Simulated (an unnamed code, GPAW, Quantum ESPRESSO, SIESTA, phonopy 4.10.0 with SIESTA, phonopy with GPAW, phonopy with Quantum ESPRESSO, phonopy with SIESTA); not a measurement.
# Li3SCl (Pm-3m): modes at Γ in several programs, part 2 of 3

Wanted: relaxed cell and Γ modes of Li3SCl (Pm-3m), from more than one program.

Quantum ESPRESSO 7.5; DFT PBE, scalar-relativistic, plane waves, PseudoDojo norm-conserving pseudopotentials (first level; the others are named where they enter).

So far, highest optical zone-centre mode (no LO-TO term) (cm⁻¹): step 5 (from forces to phonons, Quantum ESPRESSO PBE (own cell)) 561.

The structure was built from a prototype and need not be the compound's stable phase.

**7. Displaced cells, SIESTA PBE DZP (own cell)**

Level of this step: DFT PBE, numerical atomic orbitals (DZP), PseudoDojo norm-conserving pseudopotentials converted to PSML (SIESTA).

forces.py

```python
import os
import numpy as np
from ase.io import read, write
from ase.units import Rydberg
from ase.calculators.siesta import Siesta
from ase.calculators.siesta.parameters import Species
from glob import glob

def calculator(label):
    return Siesta(label='siesta', directory=label, command='mpirun -n 2 siesta < PREFIX.fdf > PREFIX.out', xc='PBE', basis_set='DZP',
                  energy_shift=0.005 * Rydberg, mesh_cutoff=800 * Rydberg, spin='non-polarized', pseudo_path=os.path.abspath('pseudo'), symlink_pseudos=True,
                  species=[Species(symbol=e, basis_set='DZP', pseudopotential=e + '.psml') for e in ['Cl', 'S', 'Li']],
                  fdf_arguments={'kgrid.MonkhorstPack': ['4 0 0 0.0', '0 4 0 0.0', '0 0 4 0.0'], 'SCF.DM.Tolerance': 1e-6, 'MaxSCFIterations': 200, 'SCF.MustConverge': True,
                                 'ElectronicTemperature': '0.01 eV', 'SCF.Mixer.Weight': 0.2, 'SCF.Mixer.History': 8, 'Diag.ParallelOverK': True, 'PAO.Polarization.NonPerturbative': True,
                                 'Grid.CellSampling': ['0.5 0.5 0.0', '0.5 0.0 0.5', '0.0 0.5 0.5']})

forces = []
for name in sorted(glob('POSCAR-*')):
    atoms = read(name, format='vasp')
    atoms.calc = calculator(name.replace('POSCAR', 'disp'))
    forces.append(atoms.get_forces())
    print(name, 'energy', round(atoms.get_potential_energy(), 6), 'eV  largest force', round(float(abs(forces[-1]).max()), 5), 'eV/A', flush=True)
np.save('forces.npy', np.array(forces))
```

POSCAR

```
Cl S  Li
 1.0000000000000000
     4.5944307999999987    0.0000000000000000    0.0000000000000000
     0.0000000000000000    4.5944307999999987    0.0000000000000000
     0.0000000000000000    0.0000000000000000    4.5944307999999987
 Cl  S   Li 
   1   1   3
Direct
  0.0000000000000000  0.0000000000000000  0.0000000000000000
  0.4999999999999999  0.4999999999999999  0.4999999999999999
  0.4999999999999999  0.4999999999999999  0.0000000000000000
  0.4999999999999999  0.0000000000000000  0.4999999999999999
  0.0000000000000000  0.4999999999999999  0.4999999999999999
```

displace.py

```python
import phonopy
from phonopy.interface.calculator import read_crystal_structure, write_supercells_with_displacements

cell, info = read_crystal_structure('POSCAR', interface_mode='vasp')
ph = phonopy.Phonopy(cell, supercell_matrix=[1, 1, 1], primitive_matrix='P')
ph.generate_displacements(distance=0.01)
write_supercells_with_displacements('vasp', ph.supercell, ph.supercells_with_displacements)
ph.save('phonopy_disp.yaml')
print(len(ph.supercells_with_displacements), 'displaced supercells of', len(ph.supercell), 'atoms')
```

Run with:

```sh
> python displace.py
> python forces.py
```

Log:

```text
POSCAR-001 energy -1340.719969 eV  largest force 0.01224 eV/A
POSCAR-002 energy -1340.719575 eV  largest force 0.08111 eV/A
POSCAR-003 energy -1340.719796 eV  largest force 0.05405 eV/A
```

Worked out from the results:

```yaml
net_force_left_over_by_displaced_cell: 2.00e-5, 3.00e-5, 9.00e-5 eV/Å
```

The largest force components lie between 0.012 and 0.081 eV/Å.

**8. From forces to phonons, SIESTA PBE DZP (own cell)**

phonons.py

```python
import numpy as np
import phonopy

ph = phonopy.load('phonopy_disp.yaml', produce_fc=False, is_nac=False)
f = np.load('forces.npy')
ph.forces = f - f.mean(axis=1, keepdims=True)
ph.produce_force_constants()
ph.symmetrize_force_constants()
ph.run_qpoints([[0, 0, 0]])
print('THz', np.round(ph.qpoints.frequencies[0], 3))
ph.set_irreps([0, 0, 0], degeneracy_tolerance=0.05)
ph.show_irreps()
```

Run with:

```sh
> python phonons.py
```

Log:

```text
THz [-3.953 -3.953 -3.953 -3.665 -3.665 -3.665 -0.    -0.     0.     5.113
  5.113  5.113 17.817 17.817 17.817]

-------------------------------
  Irreducible representations
-------------------------------
q-point: [0. 0. 0.]
Point group: m-3m
Point group at q-point: m-3m

Original rotation matrices:

     1         2         3         4         5         6
 --------  --------  --------  --------  --------  --------
  1  0  0  -1  0  0   0 -1  0   0  1  0  -1  0  0   1  0  0
  0  1  0   0 -1  0   1  0  0  -1  0  0   0 -1  0   0  1  0
  0  0  1   0  0 -1   0  0  1   0  0 -1   0  0  1   0  0 -1

     7         8         9        10        11        12
 --------  --------  --------  --------  --------  --------
  0  1  0   0 -1  0   1  0  0  -1  0  0   0 -1  0   0  1  0
 -1  0  0   1  0  0   0 -1  0   0  1  0  -1  0  0   1  0  0
  0  0  1   0  0 -1   0  0 -1   0  0  1   0  0 -1   0  0  1

    13        14        15        16        17        18
 --------  --------  --------  --------  --------  --------
 -1  0  0   1  0  0   0  1  0   0 -1  0   0  0  1   0  0 -1
  0  1  0   0 -1  0   1  0  0  -1  0  0   1  0  0  -1  0  0
  0  0 -1   0  0  1   0  0 -1   0  0  1   0  1  0   0 -1  0

    19        20        21        22        23        24
 --------  --------  --------  --------  --------  --------
  0  0  1   0  0 -1   0  0  1   0  0 -1   0  0  1   0  0 -1
  0 -1  0   0  1  0  -1  0  0   1  0  0   0  1  0   0 -1  0
  1  0  0  -1  0  0   0 -1  0   0  1  0  -1  0  0   1  0  0

    25        26        27        28        29        30
 --------  --------  --------  --------  --------  --------
  0  0 -1   0  0  1   0  0 -1   0  0  1   0  0 -1   0  0  1
  1  0  0  -1  0  0   0 -1  0   0  1  0  -1  0  0   1  0  0
  0 -1  0   0  1  0  -1  0  0   1  0  0   0  1  0   0 -1  0

    31        32        33        34        35        36
 --------  --------  --------  --------  --------  --------
  0  0 -1   0  0  1   0  1  0   0 -1  0   1  0  0  -1  0  0
[...]
37        38        39        40        41        42
 --------  --------  --------  --------  --------  --------
[...]
43        44        45        46        47        48
 --------  --------  --------  --------  --------  --------
[...]
Transformation matrix:

 1.000  0.000  0.000
 0.000  1.000  0.000
 0.000  0.000  1.000

Rotation matrices after transformation matrix:

     E         i        C4        S4       C4^2       sgh
 --------  --------  --------  --------  --------  --------
[...]
C4        S4       C4^2       sgh       C2        sgd
 --------  --------  --------  --------  --------  --------
[...]
C4^2       sgh       C2        sgd       C3        S6
 --------  --------  --------  --------  --------  --------
[...]
C2        sgd       C3        S6        C4        S4
 --------  --------  --------  --------  --------  --------
[...]
C3        S6        C2        sgd       C3        S6
 --------  --------  --------  --------  --------  --------
[...]
C4        S4        C3        S6        C4        S4
 --------  --------  --------  --------  --------  --------
[...]
0  1  0   0 -1  0   0  0  1   0  0 -1   0  0  1   0  0 -1
  1  0  0  -1  0  0   1  0  0  -1  0  0   0 -1  0   0  1  0

    C3        S6        C2        sgd       C3        S6
 --------  --------  --------  --------  --------  --------
  0 -1  0   0  1  0  -1  0  0   1  0  0   0 -1  0   0  1  0
  0  0  1   0  0 -1   0  0  1   0  0 -1   0  0 -1   0  0  1
 -1  0  0   1  0  0   0  1  0   0 -1  0   1  0  0  -1  0  0

    C2        sgd       C3        S6        C4        S4
 --------  --------  --------  --------  --------  --------
 -1  0  0   1  0  0   0  1  0   0 -1  0   1  0  0  -1  0  0
  0  0 -1   0  0  1   0  0 -1   0  0  1   0  0 -1   0  0  1
  0 -1  0   0  1  0  -1  0  0   1  0  0   0  1  0   0 -1  0

Character table:

  1 (  -3.953): T1u
    ( 3,   0.0) ( 3, 180.0) ( 1,   0.0) ( 1, 180.0) ( 1, 180.0) ( 1,   0.0)
    ( 1,   0.0) ( 1, 180.0) ( 1, 180.0) ( 1,   0.0) ( 1, 180.0) ( 1,   0.0)
    ( 1, 180.0) ( 1,   0.0) ( 1, 180.0) ( 1,   0.0) ( 0,   0.0) ( 0,   0.0)
    ( 1, 180.0) ( 1,   0.0) ( 0,   0.0) ( 0,   0.0) ( 1,   0.0) ( 1, 180.0)
    ( 0,   0.0) ( 0,   0.0) ( 1, 180.0) ( 1,   0.0) ( 0,   0.0) ( 0,   0.0)
    ( 1,   0.0) ( 1, 180.0) ( 0,   0.0) ( 0,   0.0) ( 1,   0.0) ( 1, 180.0)
    ( 0,   0.0) ( 0,   0.0) ( 1, 180.0) ( 1,   0.0) ( 0,   0.0) ( 0,   0.0)
    ( 1, 180.0) ( 1,   0.0) ( 0,   0.0) ( 0,   0.0) ( 1,   0.0) ( 1, 180.0)

  4 (  -3.665): T2u
    ( 3,   0.0) ( 3, 180.0) ( 1, 180.0) ( 1,   0.0) ( 1, 180.0) ( 1,   0.0)
    ( 1, 180.0) ( 1,   0.0) ( 1, 180.0) ( 1,   0.0) ( 1,   0.0) ( 1, 180.0)
    ( 1, 180.0) ( 1,   0.0) ( 1,   0.0) ( 1, 180.0) ( 0,   0.0) ( 0,   0.0)
    ( 1,   0.0) ( 1, 180.0) ( 0,   0.0) ( 0,   0.0) ( 1, 180.0) ( 1,   0.0)
    ( 0,   0.0) ( 0,   0.0) ( 1,   0.0) ( 1, 180.0) ( 0,   0.0) ( 0,   0.0)
    ( 1, 180.0) ( 1,   0.0) ( 0,   0.0) ( 0,   0.0) ( 1, 180.0) ( 1,   0.0)
    ( 0,   0.0) ( 0,   0.0) ( 1,   0.0) ( 1, 180.0) ( 0,   0.0) ( 0,   0.0)
    ( 1,   0.0) ( 1, 180.0) ( 0,   0.0) ( 0,   0.0) ( 1, 180.0) ( 1,   0.0)

  7 (  -0.000): T1u
[...]
10 (   5.113): T1u
[...]
13 (  17.817): T1u
    ( 3,   0.0) ( 3, 180.0) ( 1,   0.0) ( 1, 180.0) ( 1, 180.0) ( 1,   0.0)
    ( 1,   0.0) ( 1, 180.0) ( 1, 180.0) ( 1,   0.0) ( 1, 180.0) ( 1,   0.0)
    ( 1, 180.0) ( 1,   0.0) ( 1, 180.0) ( 1,   0.0) ( 0,   0.0) ( 0,   0.0)
    ( 1, 180.0) ( 1,   0.0) ( 0,   0.0) ( 0,   0.0) ( 1,   0.0) ( 1, 180.0)
    ( 0,   0.0) ( 0,   0.0) ( 1, 180.0) ( 1,   0.0) ( 0,   0.0) ( 0,   0.0)
    ( 1,   0.0) ( 1, 180.0) ( 0,   0.0) ( 0,   0.0) ( 1,   0.0) ( 1, 180.0)
    ( 0,   0.0) ( 0,   0.0) ( 1, 180.0) ( 1,   0.0) ( 0,   0.0) ( 0,   0.0)
    ( 1, 180.0) ( 1,   0.0) ( 0,   0.0) ( 0,   0.0) ( 1,   0.0) ( 1, 180.0)
```

Worked out from the results:

- highest optical zone-centre mode (no LO-TO term): 594.3 cm⁻¹
- lowest optical zone-centre mode: -131.8 cm⁻¹

No LO-TO term; unit eigenvectors of the mass-weighted matrix. Modes at Γ, with each element's share of the kinetic energy (negative means imaginary):

```
mode  frequency (cm⁻¹)  symmetry  Cl %  S %  Li %
   1            -131.8       T1u    33    0    66
   2            -131.8       T1u    33    0    66
   3            -131.8       T1u    33    0    66
   4            -122.2       T2u     0    0   100
   5            -122.2       T2u     0    0   100
   6            -122.2       T2u     0    0   100
   7               0.0       T1u    40   36    24
   8               0.0       T1u    40   36    24
   9               0.0       T1u    40   36    24
  10             170.6       T1u    26   48    26
  11             170.6       T1u    26   48    26
  12             170.6       T1u    26   48    26
  13             594.3       T1u     0   16    84
  14             594.3       T1u     0   16    84
  15             594.3       T1u     0   16    84
```

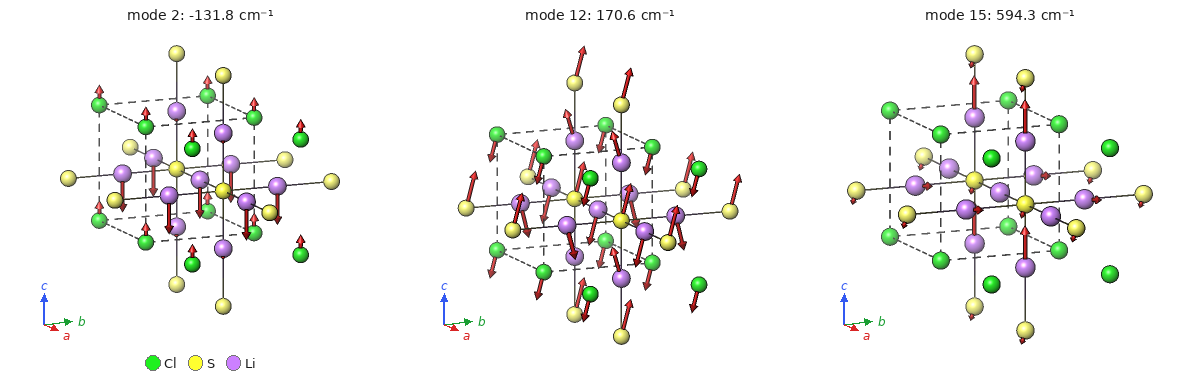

Displacement patterns of modes 2, 12 and 15 at Γ; arrows are exaggerated. 2×1×1 cells are drawn. Some periodic images of atoms are drawn too.

The highest optical mode goes from 561 cm⁻¹ in the first level to 594 cm⁻¹, in a cell 0.1 % larger, far more than the cell should explain.

**9. Side by side: Quantum ESPRESSO PBE PseudoDojo 66 (own cell) and SIESTA PBE DZP (own cell)**

Both runs label their modes, so like is set beside like.

Worked out from the results:

```yaml
root_mean_square_difference: 18.54 cm⁻¹
largest_difference: 33.62 cm⁻¹
```

Optical modes, paired by symmetry label. Frequencies side by side, by row:

```
q (reciprocal lattice)  mode  Quantum ESPRESSO PBE PseudoDojo 66 (own cell) (cm⁻¹)  SIESTA PBE DZP (own cell) (cm⁻¹)
                 0 0 0     1                                                -147.3                            -131.8
                 0 0 0     2                                                -147.3                            -131.8
                 0 0 0     3                                                -147.3                            -131.8
                 0 0 0     4                                                -122.6                            -122.2
                 0 0 0     5                                                -122.6                            -122.2
                 0 0 0     6                                                -122.6                            -122.2
                 0 0 0    10                                                 173.3                             170.6
                 0 0 0    11                                                 173.3                             170.6
                 0 0 0    12                                                 173.3                             170.6
                 0 0 0    13                                                 560.7                             594.3
                 0 0 0    14                                                 560.7                             594.3
                 0 0 0    15                                                 560.7                             594.3
```

The largest difference on the solved modes is 33.6 cm⁻¹, 6.0 % of the first level's highest frequency, on a mode that goes from 561 to 594 cm⁻¹.

**10. Displaced cells, GPAW PBE dzp**

Atomic orbitals (dzp) on a grid make a smaller and less complete basis than plane waves.

This step: DFT PBE, scalar-relativistic, numerical atomic orbitals (dzp), GPAW PAW setups (GPAW 26.7.0).

forces.py

```python
import os
import numpy as np
from ase.io import read, write
from gpaw import GPAW, FermiDirac
from glob import glob
from ase.parallel import parprint, world

def calculator(label):
    return GPAW(mode='lcao', basis='dzp', h=0.14, xc='PBE', kpts={'size': (4, 4, 4), 'gamma': True},
                occupations=FermiDirac(0.01), convergence={'density': 1e-7}, maxiter=200, txt=label + '.txt')

forces = []
for name in sorted(glob('POSCAR-*')):
    atoms = read(name, format='vasp')
    atoms.calc = calculator(name.replace('POSCAR', 'disp'))
    forces.append(atoms.get_forces())
    parprint(name, 'energy', round(atoms.get_potential_energy(), 6), 'eV  largest force', round(float(abs(forces[-1]).max()), 5), 'eV/A', flush=True)
if world.rank == 0:
    np.save('forces.npy', np.array(forces))
```

POSCAR

```
Cl S  Li
 1.0000000000000000
     4.5924936000000027    0.0000000000000000    0.0000000000000000
     0.0000000000000000    4.5924936000000027    0.0000000000000000
     0.0000000000000000    0.0000000000000000    4.5924936000000027
 Cl  S   Li 
   1   1   3
Direct
  0.0000000000000000  0.0000000000000000  0.0000000000000000
  0.5000000000000000  0.5000000000000000  0.5000000000000000
  0.5000000000000000  0.5000000000000000  0.0000000000000000
  0.5000000000000000  0.0000000000000000  0.5000000000000000
  0.0000000000000000  0.5000000000000000  0.5000000000000000
```

displace.py is that of step 7.

Run with:

```sh
> python displace.py
> mpirun -n 2 gpaw python forces.py
```

Log:

```text
POSCAR-001 energy -17.932239 eV  largest force 0.04018 eV/A
POSCAR-002 energy -17.931439 eV  largest force 0.11117 eV/A
POSCAR-003 energy -17.931797 eV  largest force 0.05641 eV/A
```

Numbers from this step:

```
net force left over, by displaced cell : 0.04101, 0.02533, 0.00184 eV/Å
```

The largest force components lie between 0.040 and 0.11 eV/Å. The forces don't sum to zero: up to 0.041 eV/Å is left over, a ripple of the grid that the frequencies inherit.

[end of part 2 of 3]

[Host names and launcher messages were left out of these logs when they were recorded.]

[Logs are printed without paths, hosts, clocks, repeated set-up lines and the standing remarks that a program may print on its own settings, such as how far it seeks lower states.]

[Hosts, paths, dates, database ids (printed as entryN), source tags and the programs' standing remarks are cut or masked in the printed files.]
